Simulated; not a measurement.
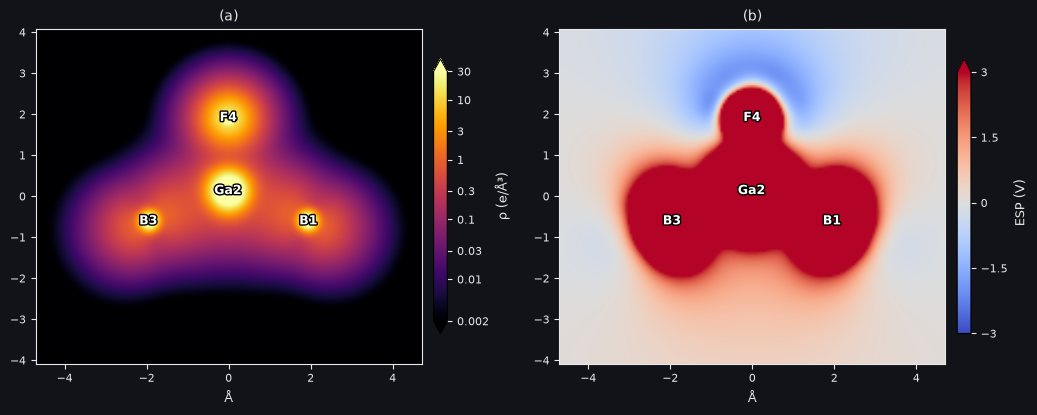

B2FGaH4 (SMILES [BH2][Ga]([BH2])[F]). (a) electron density; (b) electrostatic potential on the plane of atoms B1, Ga2 and F4.

Geometry: PBE0-D4/def2-TZVP.

These are results of an electronic-structure code, RKS PBE0-D4/def2-TZVPP, not measurements.

Input file:

```
crystal:
  periodic: [false, false, false]
  atoms:
    - {symbol: B, position_ang: [-0.821621, 1.747362, 0.340292]}
    - {symbol: Ga, position_ang: [-0.259829, -0.146221, -0.332424]}
    - {symbol: B, position_ang: [1.202353, -1.578241, 0.074033]}
    - {symbol: F, position_ang: [-1.344932, -0.702604, -1.631917]}
    - {symbol: H, position_ang: [-0.377728, 2.746054, -0.147439]}
    - {symbol: H, position_ang: [-1.596733, 1.890930, 1.240862]}
    - {symbol: H, position_ang: [2.256556, -1.580123, -0.492505]}
    - {symbol: H, position_ang: [1.034033, -2.434256, 0.893399]}
basis:
  gaussian: {orbitals: def2-TZVPP}
hamiltonian: {xc: pbe0, dispersion: d4}
output: {orbitals: {seedname: orbitals}}
```

Command:

```sh
dft run in.yaml --threads 2 --pin off --events-out ev --progress --plain --max-ram 4352MiB
```

**What do the fields say about this system?**

Atoms in the plane: B, Ga and F.
Ga–F (1.78 Å): the density is about 0.83 e/Å³ at the midpoint.
Ga–B (2.09 Å): ρ at the midpoint is about 0.68 e/Å³.
Outside the dense part of the molecule the potential is most negative (−2.0 V) near F4.

Time and hardware: the PBE0-D4/def2-TZVPP single point behind this (8 atoms in its input) took 4 s of wall time on 2 threads of Intel Xeon at 2.7 GHz. The host was shared, so the time is rough. The program was a development build.
